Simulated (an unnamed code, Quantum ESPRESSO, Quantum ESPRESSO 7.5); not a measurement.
# STM maps of silicene, 1 layer

Aim: filled- and empty-state images of silicene, 1 layer in the Tersoff-Hamann picture.

Method: plane-wave DFT, LDA, GBRV ultrasoft pseudopotentials (geometry and cross-check by the unnamed code with PAW datasets; geometry under PBE), in Quantum ESPRESSO 7.5.

## Step 1: Starting point

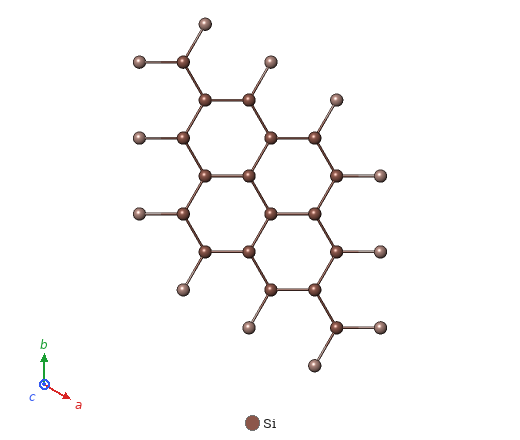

Start, viewed from above; silicon brown. 3×3×1 cells are drawn. Some periodic images of atoms are drawn too.

The cell holds 2 atoms: 2 Si. Cell: a = 3.870 Å, b = 3.870 Å, c = 16.450 Å, α = 90.0°, β = 90.0°, γ = 120.0°. It derives from Si. Vacuum lies along c.

## Step 2: Geometry from the unnamed code

The geometry comes first, from a plane-wave PAW code, so that the later runs on this slab share one structure.

File input.yaml:

```yaml
crystal:
  lattice:
    - [3.87, 0.0, 0.0]
    - [-1.935, 3.3515183126, 0.0]
    - [0.0, 0.0, 16.45]
  atoms:
    - { symbol: Si, position: [0.6666666667, 0.3333333333, 0.4863221884] }
    - { symbol: Si, position: [0.3333333333, 0.6666666667, 0.5136778116] }
kpoints:
  mp_grid: { grid: [12, 12, 1] }
hamiltonian:
  xc: pbe
scf:
  occupations: { method: fermi_dirac, width: 0.05 }
  convergence: { dr2_threshold: 1.0e-08 }
relax:
  f_tol: 0.02
output:
  write_potential: true
  write_density: true
  volumetric_format: npy
```

The run is started by

```console
$ dft run input.yaml --threads 2 --pin off --max-ram 4096MiB --backend cpu --events-out ev --progress --plain --runs-dir out
```

Numbers of over 12 decimals in the logs are rounded to 6 here.

The program printed:

```text
Engine: dft, x86_64-unknown-linux-gnu
Pseudopotentials: kind: paw
Pseudopotential: Si, paw, valence charge 4, recommended cutoff 420 eV (normal), Si.paw
Functional definition: PBE
  parameter kappa = 0.804
  parameter beta = 0.066725
  exchange = pbe_x(kappa = kappa, mu = beta*pi^2/3)
  correlation = pbe_c(beta = beta)
Crystal: 2 atoms, lattice volume = 213.363 Å³
Basis set: ecut = 420 eV, 4243 PW (Γ), exchange–correlation on 54×54×240 points (8 copies of the dense FFT grid, shifted against one another)
Bands: 8, of which v1, the nominal top of the filled ones, is band 4 counted from 1 (3 counted from 0)
Symmetry: 12 space group operations
Space group: P-3m1 (ITA 164), of the structure as read, at distance tolerance 6.0e-5 Å
k-points: 19 of 144
Non-local potential: Si, projectors of the file, l = 0: 2, l = 1: 2, l = 2: 2
PAW form: soft (Blöchl's): semilocal exchange-correlation on the pseudo side does not see the compensation charge
PAW one-centre angular grid: Si, 110 points (default); XC on 64 Gauss nodes
Initial density: superposition of atomic densities (neutral atoms: chi_scale 0, normalization atom), corrected by the library's trained network
Initial wavefunctions: pseudopotential atomic-orbital guess
Functional: x = pbe(κ = 0.804, μ = 0.219515), c = pbe(β = 0.066725)
SCF iter   1: F=—  HF=-1270.335251 eV  |F-HF|=—  |Δ(HF+E_count)|=         —  Δρ=7.57e-4  dr2=1.74e-3  ethr=1.77e-3  ⟨swp⟩=8.1  Hψ=1634  notcnv=0
preconditioner: auto → LDOS  [metal: Δε(μ)=0.556 eV  Ē_g=8.397 eV  σ=0.050 eV  W_gap=0.50  n_scr=8 (ndim 8)  ℏωp=7.2 eV  f_vac=0.688  D(μ)=0.28/eV (n_scr^D=2)  β→1.0]
SCF iter   2: F=—  HF=-1270.340310 eV  |F-HF|=—  |Δ(HF+E_count)|=   5.06e-3  Δρ=1.28e-4  dr2=3.12e-5  ethr=2.18e-5  ⟨swp⟩=2.8  Hψ=462  notcnv=0
SCF iter   3: F=—  HF=-1270.340333 eV  |F-HF|=—  |Δ(HF+E_count)|=   2.34e-5  Δρ=1.90e-5  dr2=1.45e-6  ethr=3.90e-7  ⟨swp⟩=2.3  Hψ=228  notcnv=0
SCF iter   4: F=—  HF=-1270.340338 eV  |F-HF|=—  |Δ(HF+E_count)|=   5.14e-6  Δρ=6.19e-6  dr2=1.02e-7  ethr=1.81e-8  ⟨swp⟩=2.1  Hψ=228  notcnv=0
iter 5 did not close the SCF: its close was put off for the readings that it lacked (scf_convergence_deferred on its scf_iter line)
SCF iter   5: F=-1270.340339 eV  HF=-1270.340339 eV  |F-HF|=1.11e-8  |Δ(HF+E_count)|=   1.01e-7  Δρ=1.05e-6  dr2=1.96e-9  ethr=1.27e-9  ⟨swp⟩=2.8  Hψ=233  notcnv=0
SCF iter   6: F=-1270.340339 eV  HF=-1270.340339 eV  |F-HF|=5.80e-10  |Δ(HF+E_count)|=   1.09e-8  Δρ=1.03e-7  dr2=2.31e-11  ethr=2.45e-11  ⟨swp⟩=6.1  Hψ=849  notcnv=0
SCF 1 converged in 6 iterations: F = -1270.340339 eV  dr2 = 2.31e-11
  greatest PAW one-centre occupation: 0.650 electrons in one spin orbital (limit 2), on the Si atom at site 1 (counted from 0), in its partial waves of l = 0
relax step   1: F+E_penalty+E_count = -1270.34033854 eV  Δ(F+E_penalty+E_count) = +0.000e0 eV  max|allowed force component| = 1.671e-3 eV/Å  Δτ_max = 0.0000 Å  (6 SCF iters, accepted)
NSCF: frozen V_eff on 19 k-points
the band table was solved once a step of the walk had ended and its energy, with any forces and stress, was formed, with the checks that follow a solve (1754 applications of the Hamiltonian). They found nothing against the state; the energy, forces and stress were not computed again (output.eigenvalues in the input reference)
SCF converged after 6 iterations
Free energy (F): -1270.340339 eV
Harris-Foulkes:  -1270.340339 eV  (|F-HF|=5.80e-10)
Internal energy: -1270.338408 eV  (E = F + TS)
E sigma→0 (E₀):  -1270.339373 eV
Entropy (-TS):   -0.001930 eV (-0.965 meV/atom)
Fermi energy:    -2.512222 eV
--- Per-component energies (eV) ---
  E_band       = -59.643697
  E_kinetic    = 77.628995
  E_local      = -962.039643  (includes V_loc(G=0)·N_el)
  E_nonlocal   = 52.280344
  E_hartree    = 433.994799
  E_xc         = -108.462739
  E_vxc        = -90.789653  (∫ρ·V_xc dr)
  E_paw        = -1025.327790  (= ΣΔE_a)
  E_vpaw       = -4.713392  (= ΣTr[D̂ρ^β])
  E_aug_tail   = 0.000013  (compensation charges beyond the density's cutoff)
  E_ewald      = 261.587614
  E_smearing   = -0.001930  (= −TS)
  E_closure    = 0.000000  (closes the sum)
  Σ components = -1270.340339   (vs F -1270.340339, Δ=0.00e0)
--- Forces (eV/Å), atoms counted from 1 ---
  atom   1  Si     0.00000000    -0.00000000    -0.00167131
  atom   2  Si     0.00000000     0.00000000     0.00167131
  max |Σ_I F_I| component: 1.85e-17 eV/Å
--- Band table (eV; the first three rows and the last of 19) ---
  k-point 0: bands = ["-13.5967", "-5.6709", "-3.7810", "-3.7810", "-0.6657", "0.0695", "0.4546", "0.4546"]
  k-point 1: bands = ["-13.5158", "-5.6163", "-4.3866", "-3.9242", "-0.2597", "0.1237", "0.5322", "0.7537"]
  k-point 2: bands = ["-13.2751", "-5.8229", "-5.1623", "-4.2532", "-0.4173", "0.2458", "1.5446", "1.5731"]
  k-point 18: bands = ["-10.3512", "-10.3512", "-6.9815", "-2.5122", "-2.5122", "1.5006", "3.1295", "3.5688"]
--- Relaxed structure (1 steps of the walk, 1 accepted, 0 SCFs on fresh bases) ---
  F+E_penalty+E_count = -1270.34033854 eV   max|allowed force component| = 1.671e-3 eV/Å
  atoms:
    - { symbol: Si, position: [0.666667, 0.333333, 0.4863221884] }
    - { symbol: Si, position: [0.333333, 0.666667, 0.513678] }
```

Elapsed: 1.4 s, on 2 threads of AMD EPYC 9R45, shared host; peak memory 0.47 GiB; 2 s of CPU time.

The forces lay under the threshold from the start, so no ionic step was taken.

Numbers from this step:

```
free energy             : -1270.3403 eV
energy at zero smearing : -1270.3394 eV
smearing term TS        : 0.001930 eV
Fermi energy            : -2.512 eV
symmetry operations     : 12
```

## Step 3: SCF with pw.x

Both faces are alike, so no dipole correction is needed.

Level of this step: plane-wave DFT, LDA, GBRV ultrasoft pseudopotentials (Quantum ESPRESSO 7.5).

File scf.in:

```
&control
  prefix = 'scf'
  outdir = './out'
  pseudo_dir = './pseudo'
  calculation = 'scf'
  tprnfor = .true.
/
&system
  ibrav = 0
  nat = 2
  ntyp = 1
  ecutwfc = 40
  ecutrho = 200
  occupations = 'smearing'
  smearing = 'gaussian'
  degauss = 0.01
/
&electrons
  conv_thr = 1e-07
  mixing_beta = 0.4
  electron_maxstep = 120
  mixing_mode = 'local-TF'
/
ATOMIC_SPECIES
  Si  28.0850  si_lda_v1.uspp.F.UPF
CELL_PARAMETERS angstrom
  3.86999999997357 0.00000000000000 0.00000000000000
  -1.93499999998679 3.35151831262289 0.00000000000000
  0.00000000000000 0.00000000000000 16.45000000000000
ATOMIC_POSITIONS crystal
  Si  0.666666666667 0.333333333333 0.486322188400
  Si  0.333333333333 0.666666666667 0.513677811600
K_POINTS automatic
  12 12 1 0 0 0
```

The run is started by

```console
$ OMP_NUM_THREADS=1 mpirun -n 2 pw.x -nk 2 -in scf.in > scf.out
```

The program printed:

```text
Program PWSCF v.7.5 starts
[citation notice left out]

     Parallel version (MPI & OpenMP), running on       2 processor cores
     Number of MPI processes:                 2
     Threads/MPI process:                     1

     MPI processes distributed on     1 nodes
[...]
Current dimensions of program PWSCF are:
     Max number of different atomic species (ntypx) = 10
     Max number of k-points (npk) =  40000
     Max angular momentum in pseudopotentials (lmaxx) =  4
     Message from routine setup:
     using ibrav=0 with symmetry is DISCOURAGED, use correct ibrav instead

     K-points division:     npool     =       2
     Subspace diagonalization in iterative solution of the eigenvalue problem:
     a serial algorithm will be used

     G-vector sticks info
     --------------------
     sticks:   dense  smooth     PW     G-vecs:    dense   smooth      PW
     Sum         745     583    169                68959    49151    7869

     Using Slab Decomposition

     bravais-lattice index     =            0
     lattice parameter (alat)  =       7.3132  a.u.
     unit-cell volume          =    1439.8428 (a.u.)^3
     number of atoms/cell      =            2
     number of atomic types    =            1
     number of electrons       =         8.00
     number of Kohn-Sham states=            8
     kinetic-energy cutoff     =      40.0000  Ry
     charge density cutoff     =     200.0000  Ry
     scf convergence threshold =      1.0E-07
     mixing beta               =       0.4000
     number of iterations used =            8  local-TF  mixing
     Exchange-correlation= SLA  PZ   NOGX NOGC
                           (   1   1   0   0   0   0   0)

     celldm(1)=   7.313240  celldm(2)=   0.000000  celldm(3)=   0.000000
     celldm(4)=   0.000000  celldm(5)=   0.000000  celldm(6)=   0.000000

     crystal axes: (cart. coord. in units of alat)
               a(1) = (   1.000000   0.000000   0.000000 )
               a(2) = (  -0.500000   0.866025   0.000000 )
               a(3) = (   0.000000   0.000000   4.250646 )

     reciprocal axes: (cart. coord. in units 2 pi/alat)
               b(1) = (  1.000000  0.577350 -0.000000 )
               b(2) = (  0.000000  1.154701  0.000000 )
               b(3) = (  0.000000 -0.000000  0.235258 )

     PseudoPot. # 1 for Si read from file:
     ./pseudo/si_lda_v1.uspp.F.UPF
     Pseudo is Ultrasoft + core correction, Zval =  4.0
     Generated by new atomic code, or converted to UPF format
     Using radial grid of  899 points,  6 beta functions with:
                l(1) =   0
                l(2) =   0
                l(3) =   1
                l(4) =   1
                l(5) =   2
                l(6) =   2
     Q(r) pseudized with  8 coefficients,  rinner =    0.900   0.900   0.900
                                                       0.900   0.900

     atomic species   valence    mass     pseudopotential
     Si                4.00    28.08500     Si( 1.00)

     12 Sym. Ops., with inversion, found

   Cartesian axes

     site n.     atom                  positions (alat units)
         1        Si     tau(   1) = (   0.5000000   0.2886751   2.0671835  )
         2        Si     tau(   2) = (  -0.0000000   0.5773503   2.1834625  )

     number of k points=    19  Gaussian smearing, width (Ry)=  0.0100
                       cart. coord. in units 2pi/alat
        k(    1) = (   0.0000000   0.0000000   0.0000000), wk =   0.0138889
        k(    2) = (   0.0000000   0.0962250   0.0000000), wk =   0.0833333
        k(    3) = (   0.0000000   0.1924501   0.0000000), wk =   0.0833333
        k(    4) = (   0.0000000   0.2886751   0.0000000), wk =   0.0833333
        k(    5) = (   0.0000000   0.3849002   0.0000000), wk =   0.0833333
        k(    6) = (   0.0000000   0.4811252   0.0000000), wk =   0.0833333
        k(    7) = (   0.0000000  -0.5773503   0.0000000), wk =   0.0416667
        k(    8) = (   0.0833333   0.1443376   0.0000000), wk =   0.0833333
        k(    9) = (   0.0833333   0.2405626   0.0000000), wk =   0.1666667
        k(   10) = (   0.0833333   0.3367877   0.0000000), wk =   0.1666667
[...]
k(   19) = (   0.3333333   0.5773503   0.0000000), wk =   0.0277778

     Dense  grid:    68959 G-vectors     FFT dimensions: (  36,  36, 144)

     Smooth grid:    49151 G-vectors     FFT dimensions: (  30,  30, 125)

     Initial potential from superposition of free atoms

     starting charge       7.9988, renormalised to       8.0000

     negative rho (up, down):  5.857E-04 0.000E+00
     Starting wfcs are    8 randomized atomic wfcs

     Self-consistent Calculation

     iteration #  1     ecut=    40.00 Ry     beta= 0.40
     Davidson diagonalization with overlap
     ethr =  1.00E-02,  avg # of iterations =  4.4

     Threshold (ethr) on eigenvalues was too large:
     Diagonalizing with lowered threshold

     Davidson diagonalization with overlap
     ethr =  7.92E-04,  avg # of iterations =  1.3

     negative rho (up, down):  1.708E-04 0.000E+00

     total energy              =     -19.16215528 Ry
     estimated scf accuracy    <       0.06746432 Ry

     iteration #  2     ecut=    40.00 Ry     beta= 0.40
[...]
negative rho (up, down):  7.062E-07 0.000E+00

[...]
total energy              =     -19.14591772 Ry
     estimated scf accuracy    <       0.03788294 Ry

     iteration #  3     ecut=    40.00 Ry     beta= 0.40
[...]
negative rho (up, down):  1.566E-08 0.000E+00

[...]
total energy              =     -19.14937759 Ry
     estimated scf accuracy    <       0.00287552 Ry

     iteration #  4     ecut=    40.00 Ry     beta= 0.40
[...]
total energy              =     -19.14854824 Ry
     estimated scf accuracy    <       0.00222579 Ry

     iteration #  5     ecut=    40.00 Ry     beta= 0.40
[...]
negative rho (up, down):  1.010E-05 0.000E+00

[...]
total energy              =     -19.14868031 Ry
     estimated scf accuracy    <       0.00056152 Ry

     iteration #  6     ecut=    40.00 Ry     beta= 0.40
[...]
negative rho (up, down):  1.004E-03 0.000E+00

[...]
total energy              =     -19.14864668 Ry
     estimated scf accuracy    <       0.00021946 Ry

     iteration #  7     ecut=    40.00 Ry     beta= 0.40
[...]
negative rho (up, down):  1.992E-03 0.000E+00

[...]
total energy              =     -19.14878252 Ry
     estimated scf accuracy    <       0.00009652 Ry

     iteration #  8     ecut=    40.00 Ry     beta= 0.40
[...]
negative rho (up, down):  8.142E-04 0.000E+00

[...]
total energy              =     -19.14879843 Ry
     estimated scf accuracy    <       0.00000441 Ry

     iteration #  9     ecut=    40.00 Ry     beta= 0.40
[...]
negative rho (up, down):  7.842E-04 0.000E+00

[...]
total energy              =     -19.14880124 Ry
     estimated scf accuracy    <       0.00000203 Ry

     iteration # 10     ecut=    40.00 Ry     beta= 0.40
[...]
negative rho (up, down):  7.807E-04 0.000E+00

[...]
End of self-consistent calculation

          k = 0.0000 0.0000 0.0000 (  6201 PWs)   bands (ev):

   -13.7774  -5.8736  -3.9612  -3.9612  -0.9680  -0.1625   0.2388   0.2388

          k = 0.0000 0.0962 0.0000 (  6183 PWs)   bands (ev):

   -13.6967  -5.8184  -4.5771  -4.1050  -0.5429  -0.1066   0.2946   0.5377

          k = 0.0000 0.1925 0.0000 (  6173 PWs)   bands (ev):

   -13.4564  -6.0192  -5.3632  -4.4347  -0.6771   0.0169   1.3007   1.3271

          k = 0.0000 0.2887 0.0000 (  6151 PWs)   bands (ev):

   -13.0627  -7.1900  -5.0995  -4.7929  -1.1132  -0.0621   1.6149   2.4191

          k = 0.0000 0.3849 0.0000 (  6135 PWs)   bands (ev):

   -12.5333  -8.3806  -5.0872  -4.6096  -1.4967  -0.7097   1.7732   3.5280

          k = 0.0000 0.4811 0.0000 (  6148 PWs)   bands (ev):

   -11.9291  -9.3978  -5.2754  -4.0488  -1.8061  -1.4676   2.3405   3.9078

[...]
the Fermi energy is    -2.7008 ev

!    total energy              =     -19.14880151 Ry
     estimated scf accuracy    <       0.00000003 Ry
     smearing contrib. (-TS)   =      -0.00015672 Ry
     internal energy E=F+TS    =     -19.14864479 Ry

     The total energy is F=E-TS. E is the sum of the following terms:
     one-electron contribution =     -61.86348876 Ry
     hartree contribution      =      31.92767486 Ry
     xc contribution           =      -8.43916585 Ry
     ewald contribution        =      19.22633495 Ry

     convergence has been achieved in  10 iterations

     negative rho (up, down):  7.807E-04 0.000E+00

     Forces acting on atoms (cartesian axes, Ry/au):

     atom    1 type  1   force =     0.00000000    0.00000000    0.00390819
     atom    2 type  1   force =     0.00000000    0.00000000   -0.00390819

     Total force =     0.005527     Total SCF correction =     0.000043

[...]
=------------------------------------------------------------------------------=
   JOB DONE.
=------------------------------------------------------------------------------=
```

Read from the output:

| Item | Value |
| --- | --- |
| free energy | -260.5327 eV |
| energy at zero smearing | -260.5317 eV |
| Fermi energy | -2.701 eV |

## Step 4: Electrostatic potential

The electrostatic potential (plot_num = 11) is written and averaged over planes.

File pot.in:

```
&inputpp
  prefix = 'scf'
  outdir = './out'
  filplot = 'pot.dat'
  plot_num = 11
/
```

The run is started by

```console
$ OMP_NUM_THREADS=1 mpirun -n 2 pp.x -in pot.in > pot.out
```

The program printed:

```text
[banner, memory and clock lines left out]
Program POST-PROC v.7.5 starts

          URL

     ./out/scf.save/

     IMPORTANT: XC functional enforced from input :
     Exchange-correlation= PZ
                           (   1   1   0   0   0   0   0)
     Any further DFT definition will be discarded
     Please, verify this is what you really want

     negative rho (up, down):  7.807E-04 0.000E+00

     Calling punch_plot, plot_num =  11
     Writing data to file  pot.dat
     Message from routine chdens:
     namelist plot not found or invalid, exiting
```

Read from the output:

- work function of the upper face: 4.785 eV
- slope of the potential above: 5.63e-5 eV/Å
- upper vacuum line continued to the top atoms, over the Fermi level: 4.785 eV
- work function of the lower face: 4.785 eV
- slope of the potential below: -4.27e-5 eV/Å
- lower vacuum line continued to the bottom atoms, over the Fermi level: 4.785 eV

Electrostatic potential energy of an electron; zero at the Fermi level. The potential energy, planar mean by z:

| z (Å) | potential energy, planar mean (eV) |
| --- | --- |
| 0 | 4.79 |
| 2 | 4.79 |
| 4 | 4.78 |
| 6 | 4.59 |
| 8 | -13.7 |
| 10 | 4.12 |
| 12 | 4.78 |
| 14 | 4.79 |
| 16 | 4.79 |

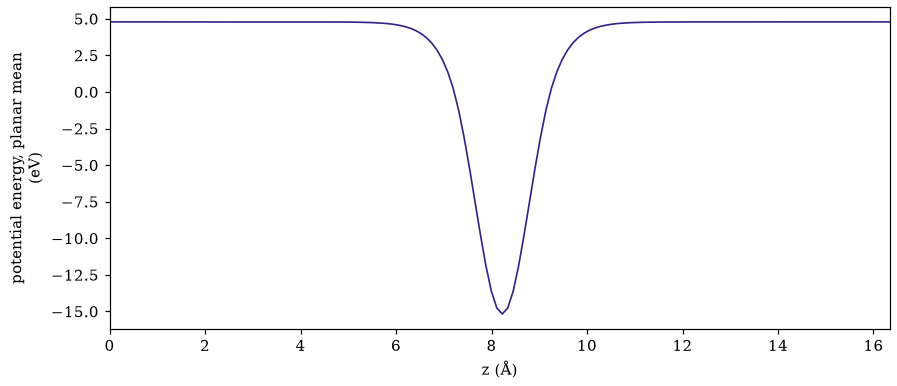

Potential energy, planar mean against z.

The vacuum is flat to 0.1 meV/Å, so its level is well defined. Inside the slab the curve depends on the local part of the pseudopotentials; only the vacuum level has a meaning of its own.

(Part 1 of 3 ends here.)

[Logs are printed without paths, hosts, clocks, repeated set-up lines and the standing remarks that a program may print on its own settings, such as how far it seeks lower states.]

[Hosts, paths, dates, database ids (printed as entryN), source tags and the programs' standing remarks are cut or masked in the printed files.]

[Maps of the electrostatic potential energy from the unnamed code leave out the sawtooth potential of an applied field or a dipole correction, so their vacuum need not be flat; planar profiles and work functions include it.]
